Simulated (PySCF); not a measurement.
**C4H14N2OSi2: density, localisation and related maps**

```yaml
atoms:
  - { symbol: C, position_ang: [4.0485, 0.2090, 0.9196] }
  - { symbol: O, position_ang: [3.6407, -0.9532, 0.2463] }
  - { symbol: C, position_ang: [2.3837, -0.9534, -0.2921] }
  - { symbol: C, position_ang: [1.4741, 0.0109, -0.2736] }
  - { symbol: C, position_ang: [0.1159, -0.1365, -0.8619] }
  - { symbol: Si, position_ang: [-1.2034, -0.4896, 0.4811] }
  - { symbol: N, position_ang: [-1.0919, 0.8540, 1.5711] }
  - { symbol: Si, position_ang: [-3.3592, -0.5699, -0.3102] }
  - { symbol: N, position_ang: [-3.7038, 0.9429, -1.0642] }
  - { symbol: H, position_ang: [5.0556, 0.0125, 1.2843] }
  - { symbol: H, position_ang: [3.3908, 0.4293, 1.7681] }
  - { symbol: H, position_ang: [4.0679, 1.0749, 0.2484] }
  - { symbol: H, position_ang: [2.1984, -1.9032, -0.7746] }
  - { symbol: H, position_ang: [1.6713, 0.9561, 0.2109] }
  - { symbol: H, position_ang: [-0.1483, 0.7742, -1.3992] }
  - { symbol: H, position_ang: [0.1100, -0.9551, -1.5806] }
  - { symbol: H, position_ang: [-0.7868, -1.7657, 1.1095] }
  - { symbol: H, position_ang: [-0.1843, 1.1269, 1.9163] }
  - { symbol: H, position_ang: [-1.7674, 0.9297, 2.3147] }
  - { symbol: H, position_ang: [-3.6162, -1.5478, -1.3730] }
  - { symbol: H, position_ang: [-4.3169, -0.9095, 0.7671] }
  - { symbol: H, position_ang: [-4.6126, 1.1019, -1.4688] }
  - { symbol: H, position_ang: [-3.3708, 1.7886, -0.6306] }
```

Geometry: GFN2-xTB.

These are results of PBE0/pcSseg-1, SCF density, gas phase, non-relativistic in PySCF 2.14.0, not measurements.

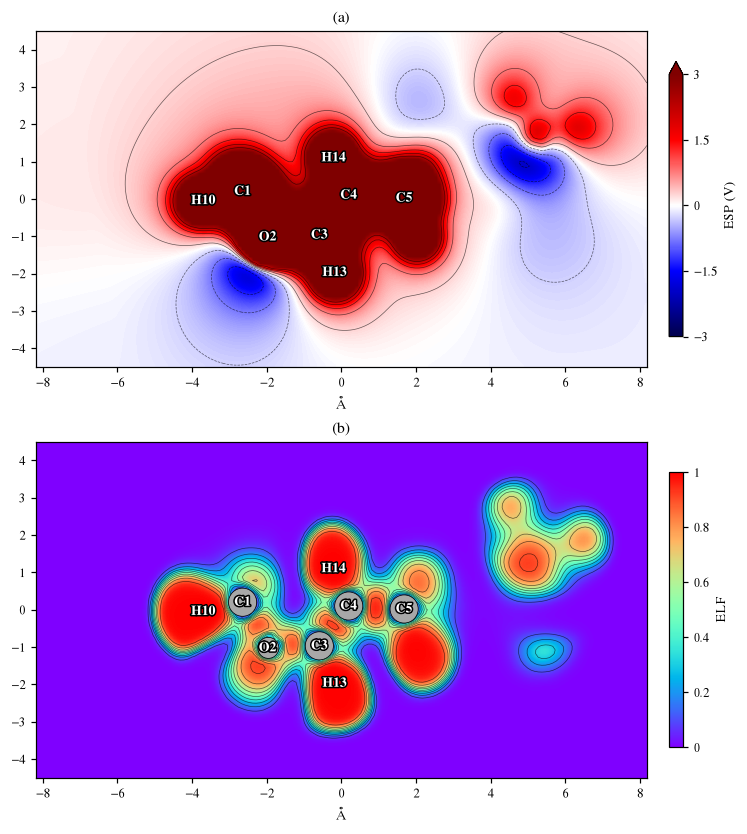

Figure 1. (a) electrostatic potential; (b) electron localisation function on the plane of atoms O2, C3 and H13. Grey discs cover the atomic cores in the ELF map.

> Interpret the plot.

Atoms in the plane: C, O and H. C–C (1.33 Å): the ELF peaks at about 0.90 between the atoms: a short, multiple covalent bond. C–O (1.37 Å): the ELF peaks at about 0.90 between the atoms; a shared but strongly polarised pair. C–C (1.49 Å): the ELF peaks at about 0.95 between the atoms: localised, covalent bonding. The ELF also peaks beside O2 and N9, away from the bonds: lone-pair regions. In this plane, outside the dense part of the molecule, the potential is most negative (−1.9 V) near N9, which lies off the plane.

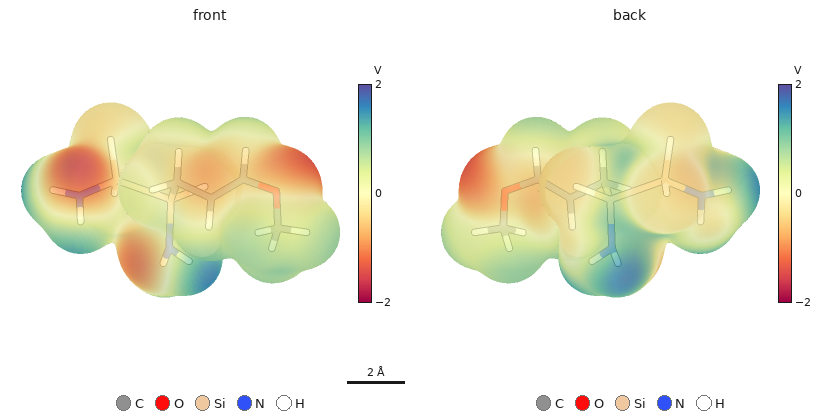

Figure 2. The electrostatic potential painted on the density surface at 0.002 e/bohr³, seen from the front and from behind; red is negative and blue positive.

> Where is the surface potential most negative and most positive?

The most negative region (about −1.4 V) lies over N9, the most positive (about +1.6 V) over H18 and H19. N9 is a likely acceptor of a hydrogen bond.

> How polar is the molecule by this calculation?

Its dipole moment is 2.61 D.

The PBE0/pcSseg-1 NMR shielding run behind this (23 atoms in its input) took 73 s of wall time on one thread of Arm Neoverse V1, with a peak memory of 1.2 GiB. The host was shared, so the time is rough.
